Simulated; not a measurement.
# Single-point calculation, with input and output: KBr

The run: single-point calculation of KBr (2 atoms in the cell). Method and program: DFT, r2SCAN, plane waves, norm-conserving potentials, no spin polarisation.

Figures and captions count atoms from 1; the log counts them from 0 in places.

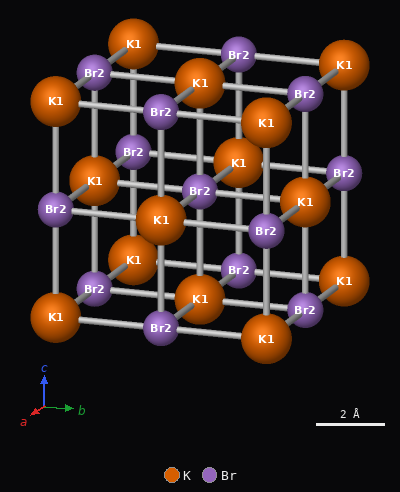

*The structure as given in the input (ball-and-stick view of the cell 4 times as large as that of the calculation, set on its symmetry axes, seen slightly off an axis; atoms are numbered from 1 in the order of the input). An atom can appear more than once, as a periodic image.*

Near neighbours in the periodic cell (some may lie outside the picture): K has 6 Br at 3.30 Å; Br has 6 K at 3.30 Å.

### Input file
```yaml
crystal:
  lattice:
    - [0.0, 3.3022249592, 3.3022249592]
    - [3.3022249592, 0.0, 3.3022249592]
    - [3.3022249592, 3.3022249592, 0.0]
  atoms:
    - { symbol: K, position: [0.0, 0.0, 0.0] }
    - { symbol: Br, position: [0.5, 0.5, 0.5] }
kpoints:
  mp_grid: { grid: [8, 8, 8] }
scf:
  occupations: { method: fermi_dirac, width: 0.02 }
hamiltonian:
  xc: r2scan
  pseudopotentials: { kind: nc }
output:
  forces: true
  stress: true
  eigenvalues: true
  populations: true
accuracy: medium
```

Machine: 1 thread of Arm Neoverse V2, 112 GiB of memory available, shared host.

Launched with:
```bash
dft run input.yaml --threads 1 --pin off --max-ram 2048MiB --backend cpu --events-out ev --progress --plain --runs-dir out
```

### Log
```
Engine: dft, aarch64-unknown-linux-gnu
Pseudopotentials: kind: nc
Pseudopotential: K, nc, valence charge 9, recommended cutoff 1240 eV (normal), K.nc.paw
Pseudopotential: Br, nc, valence charge 7, recommended cutoff 600 eV (normal), Br.nc.paw
Functional definition: r2SCAN
  parameter k0 = 0.174
  parameter k1 = 0.065
  parameter a1 = 4.9479
  exchange = r2scan_x(k0 = k0, k1 = k1, a1 = a1)
  correlation = r2scan_c
Crystal: 2 atoms, lattice volume = 72.019 Å³
Basis set: ecut = 1240 eV, 7119 PW (Γ), exchange–correlation on 216×216×216 points (64 copies of the dense FFT grid, shifted against one another)
Bands: 12, of which v1, the nominal top of the filled ones, is band 8 counted from 1 (7 counted from 0)
Symmetry: 48 space group operations
Space group: Fm-3m (ITA 225), of the structure as read, at distance tolerance 4.2e-5 Å
k-points: 29 of 512
Non-local potential: K, projectors of the file, l = 0: 2, l = 1: 2, l = 2: 1
Non-local potential: Br, projectors of the file, l = 0: 2, l = 1: 2, l = 2: 2, l = 3: 1
Initial density: superposition of atomic densities (chi_scale 0.1, normalization cell, long waves kept (reshape's long-wave potential 0.00 eV rms))
Initial wavefunctions: pseudopotential atomic-orbital guess
Functional: x = r2scan, c = r2scan; τ floored in thin density (d = 2e-4 eV/Å³)
SCF iter   1: F=—  HF=-1372.426943 eV  |F-HF|=—  |Δ(HF+E_count)|=         —  Δρ=3.30e-2  dr2=1.26e0  dr2_τ=5.60e-2  ethr=3.10e-3  ⟨swp⟩=10.8  Hψ=3577  notcnv=0
preconditioner: auto → none  [insulator: Δε(μ)=4.107 eV  Ē_g=15.652 eV  σ=0.020 eV  W_gap=1.00  n_scr=14 (ndim 8)  ℏωp=16.4 eV  f_vac=0.000  D(μ)=0.00/eV (n_scr^D=0)  ε∞_Penn≈2.1]
SCF iter   2: F=—  HF=-1371.843476 eV  |F-HF|=—  |Δ(HF+E_count)|=   5.83e-1  Δρ=6.94e-3  dr2=6.05e-2  dr2_τ=1.71e-2  ethr=3.10e-3  ⟨swp⟩=3.8  Hψ=1072  notcnv=0
SCF iter   3: F=—  HF=-1371.831158 eV  |F-HF|=—  |Δ(HF+E_count)|=   1.23e-2  Δρ=3.31e-3  dr2=6.40e-3  dr2_τ=8.51e-4  ethr=3.78e-4  ⟨swp⟩=3.2  Hψ=703  notcnv=0
SCF iter   4: F=—  HF=-1371.833241 eV  |F-HF|=—  |Δ(HF+E_count)|=   2.08e-3  Δρ=6.31e-4  dr2=3.23e-4  dr2_τ=3.56e-5  ethr=4.00e-5  ⟨swp⟩=3.1  Hψ=703  notcnv=0
SCF iter   5: F=—  HF=-1371.833416 eV  |F-HF|=—  |Δ(HF+E_count)|=   1.75e-4  Δρ=7.83e-5  dr2=2.98e-6  dr2_τ=8.85e-7  ethr=2.02e-6  ⟨swp⟩=2.0  Hψ=552  notcnv=0
SCF iter   6: F=—  HF=-1371.833403 eV  |F-HF|=—  |Δ(HF+E_count)|=   1.23e-5  Δρ=1.21e-5  dr2=6.07e-8  dr2_τ=2.52e-8  ethr=6.25e-10  ⟨swp⟩=8.4  Hψ=2957  notcnv=0
SCF iter   7: F=-1371.833403 eV  HF=-1371.833403 eV  |F-HF|=5.41e-10  |Δ(HF+E_count)|=   1.25e-8  Δρ=3.50e-6  dr2=4.01e-9  dr2_τ=2.84e-9  ethr=3.79e-10  ⟨swp⟩=3.9  Hψ=1541  notcnv=0
SCF 1 converged in 7 iterations: F = -1371.833403 eV  dr2 = 4.01e-9
SCF converged after 7 iterations
Free energy (F): -1371.833403 eV
Harris-Foulkes:  -1371.833403 eV  (|F-HF|=5.41e-10)
Internal energy: -1371.833403 eV  (E = F + TS)
E sigma→0 (E₀):  -1371.833403 eV
Fermi energy:    3.256055 eV
--- Per-component energies (eV) ---
  E_band       = -144.079271
  E_kinetic    = 403.213302
  E_local      = -985.542267  (includes V_loc(G=0)·N_el)
  E_nonlocal   = 189.003743
  E_hartree    = 261.936591
  E_xc         = -440.997938
  E_vxc        = -291.336315  (∫ρ·V_xc dr)
  E_vtau       = 16.708275  (kinetic-family band-sum trace: ∫τ·v_τ [+ j·A + Jᵃ·Aᵃ] dr)
  E_ewald      = -799.446835
  E_smearing   = -0.000000  (= −TS)
  E_closure    = -0.000000  (closes the sum)
  Σ components = -1371.833403   (vs F -1371.833403, Δ=0.00e0)
--- Forces (eV/Å), atoms counted from 1 ---
  atom   1  K     -0.00000000     0.00000000    -0.00000000
  atom   2  Br     0.00000000    -0.00000000    -0.00000000
  max |Σ_I F_I| component: 1.64e-29 eV/Å
--- Stress (GPa, compression-positive) ---
        0.020889       0.000000       0.000000
        0.000000       0.020889      -0.000000
       -0.000000      -0.000000       0.020889
  P = ⅓ Tr σ = 0.0209 GPa (0.209 kbar)
--- Band table (eV; the first three rows and the last of 29) ---
  k-point 0: bands = ["-28.1441", "-12.0140", "-10.8428", "-10.8428", "-10.8428", "0.7028", "0.7028", "0.7028", "5.7762", "8.9416", "8.9416", "8.9416"]
  k-point 1: bands = ["-28.1433", "-12.0417", "-10.8435", "-10.8435", "-10.8039", "0.4887", "0.6516", "0.6516", "6.1634", "8.8100", "9.1340", "9.1340"]
  k-point 2: bands = ["-28.1414", "-12.1025", "-10.8452", "-10.8452", "-10.7157", "0.0489", "0.5328", "0.5328", "7.0118", "8.7687", "9.6723", "9.6723"]
  k-point 28: bands = ["-28.1370", "-12.0030", "-10.9044", "-10.9044", "-10.7508", "0.1125", "0.1125", "0.1762", "8.6365", "8.6365", "9.8192", "10.5329"]
--- Löwdin populations: 2 sites ---
  site symbol       q [e]
     0      K      8.2742
     1     Br      7.6767
  spilling = 0.003069 (of n_electrons = 16.000000)
```

### File populations.tsv
```
# site	symbol	l	j	q
# orbitals = lowdin
# n_electrons = 16.000000
# spilling = 0.003069
0	K	0_3S	-	1.984720
0	K	0_4S	-	0.298293
0	K	1_3P	-	5.991208
1	Br	0_4S	-	1.892071
1	Br	1_4P	-	5.784603
```

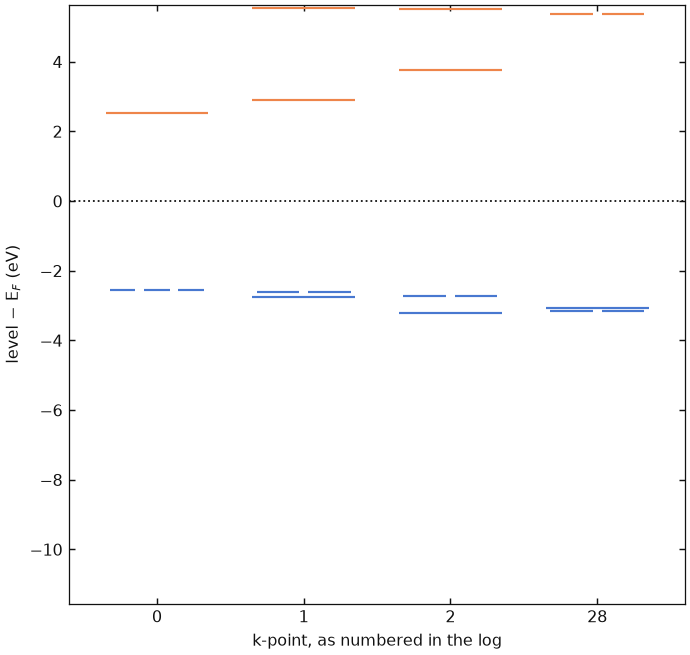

*Kohn–Sham levels near the Fermi level (dotted) at the few k-points that the log prints; levels within 0.02 eV of each other stand side by side.*

Among these points the highest filled and lowest empty levels are 5.07 eV apart, which is the gap on the mesh.

### Key numbers

| quantity | value |
| --- | --- |
| outcome | converged |
| space group (tolerance 0.01 Å) | Fm-3m (225) |
| electrons treated | 16 |
| free energy | −1371.8334 eV |
| Fermi energy | 3.256 eV |
| gap on the k-point mesh | 5.07 eV |
| pressure | 0.02 GPa |
| largest force (length of the vector) | under 0.001 eV/Å |
| wall time | 18 s |
| peak memory | 1.1 GiB |

### Remarks

Settings chosen away from the usual ones: hamiltonian.pseudopotentials = {"kind": "nc"}, accuracy = "medium".
